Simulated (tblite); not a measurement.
**Run report: CH3GaO (charge +1), energy and gradient calculation**

System: CH3GaO, charge +1, multiplicity 2.
Method: GFN1-xTB, R-SCC (tblite 0.8.0).

The geometry is that of the parent species in another charge or spin state. The geometry comes from this level: GFN2-xTB.

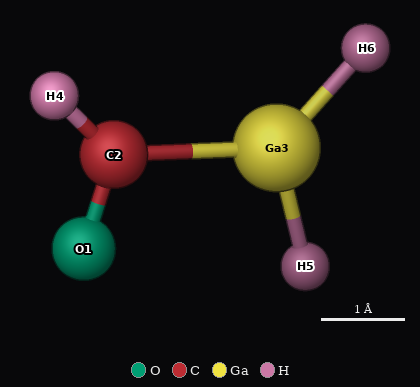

**Figure 1.** The structure (ball-and-stick view, seen at a tilt; atoms are numbered from 1 in the order of the input). Sticks mark near contacts.

## Input (script.py)
```python
import json
import numpy as np
from tblite.interface import Calculator
from tblite.interface import symbols_to_numbers

geometry = """
O      0.423880    -1.684220    -0.321510
C     -0.515640    -0.983970    -0.014840
Ga     0.255690     0.940830     0.067200
H     -1.509210    -1.458250     0.148660
H      1.785780     0.834160    -0.296160
H     -0.440500     2.351440     0.416650
"""
lines = [l.split() for l in geometry.strip().splitlines()]
symbols = [l[0] for l in lines]
numbers = np.array(symbols_to_numbers(symbols))
positions = np.array([l[1:4] for l in lines], float) / 0.52917721

tb = Calculator("GFN1-xTB", numbers, positions, charge=1, uhf=1)
tb.set("verbosity", 0)
tb.set("accuracy", 0.1)
sp = tb.singlepoint()

print(f"Total energy: {sp.get('energy') * 27.211386:.8f} eV")
eps = np.atleast_2d(sp.get("orbital-energies")) * 27.211386
occ = np.atleast_2d(sp.get("orbital-occupations"))
filled = occ.sum(axis=0) if eps.shape[0] == 1 else occ[0]
homo = np.nonzero(filled > 0.5)[0].max()
print(f"HOMO {eps[0, homo]:.4f} eV")
if homo + 1 < eps.shape[1]:
    print(f"LUMO {eps[0, homo + 1]:.4f} eV, gap {eps[0, homo + 1] - eps[0, homo]:.4f} eV")
mu = sp.get("dipole") * 2.541746
print(f"dipole: {np.linalg.norm(mu):.4f} D, components " + " ".join(f"{c:.4f}" for c in mu))
q = sp.get("charges")
g = sp.get("gradient")
print("atom     charge      dE/dx        dE/dy        dE/dz   (Eh/bohr)")
for i, s in enumerate(symbols):
    print(f"{s:<2}{i + 1:<3} {q[i]:9.4f} {g[i, 0]:12.7f} {g[i, 1]:12.7f} {g[i, 2]:12.7f}")
print(f"gradient norm {np.linalg.norm(g):.6f} Eh/bohr")
out = {k: np.asarray(sp.get(k)).tolist() for k in ("energy", "gradient", "charges", "dipole", "orbital-energies", "orbital-occupations")}
out.update(symbols=symbols, positions=(positions * 0.529177210903).tolist())
json.dump(out, open("results.json", "w"))
```

Launched with:
```bash
python script.py
```

## What the program printed
```
Total energy: -249.31710653 eV
HOMO -17.6274 eV
LUMO -15.4894 eV, gap 2.1381 eV
dipole: 3.9586 D, components -3.5732 1.3827 0.9953
atom     charge      dE/dx        dE/dy        dE/dz   (Eh/bohr)
O 1     -0.2406    0.0481197   -0.0431774   -0.0166677
C 2      0.3997   -0.0387659    0.0617430    0.0169856
Ga3      0.6514   -0.0254307   -0.0277853    0.0020588
H 4      0.1727    0.0005546   -0.0078104   -0.0011454
H 5     -0.0211    0.0109461    0.0023424   -0.0021700
H 6      0.0379    0.0045762    0.0146877    0.0009388
gradient norm 0.109153 Eh/bohr
```

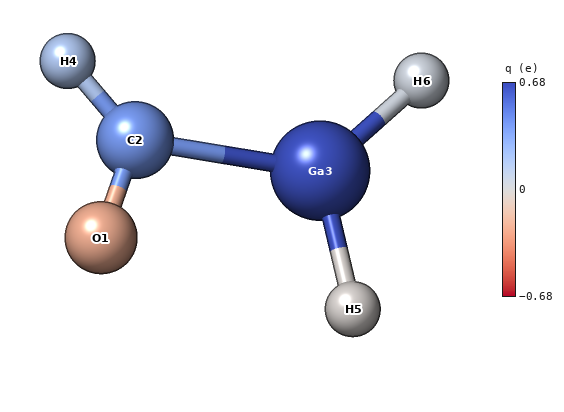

**Figure 2.** Mulliken charges, as the colour of each atom (ball-and-stick view, seen at a tilt; atoms are numbered from 1 in the order of the input). By element: O −0.24, C +0.40, Ga +0.65 and H −0.02 to +0.17 e.

## Results in brief

| quantity | value |
| --- | --- |
| outcome | converged |
| total energy | −9.162235 hartree |
| basis functions | 23 |
| largest force | 3.849 eV/Å |
| hardware | 1 thread of Intel Xeon @ 2.70GHz, 189 GiB of memory available, shared host |
| peak memory | 0.067 GiB |

## Notes

The record of the run, not the program, notes: no spin polarisation.

Timing: the tblite run behind this (6 atoms in its input) needed 0.21 s of wall time on one thread of Intel Xeon at 2.7 GHz. The machine was shared with other jobs.
